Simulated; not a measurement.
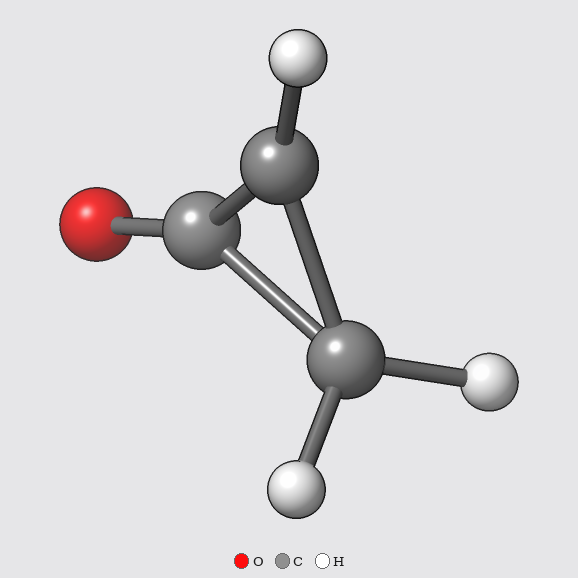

(Drawn from a calculation with the program.)

A ball-and-stick model of a molecule. Every bond is drawn as one stick, whatever its order.

State: charge −1, singlet.

What is the molecular formula?

C₃H₃O⁻, 7 atoms: 3 carbon, 3 hydrogen and 1 oxygen.

Which point group does it belong to?

Cs.

How many bonds of each kind are drawn?

3 C–H, 3 C–C, 1 C–O. Sticks follow a distance rule.

How many sets of symmetry-equivalent atoms are there?

6: 1 O, 1 C, 1 C, 1 C, 1 H, 2 H.

Time and hardware: the run behind this (7 atoms in its input) needed 11 s of wall time on 2 threads of Arm Neoverse V2. The host was shared, and the program was a development build.
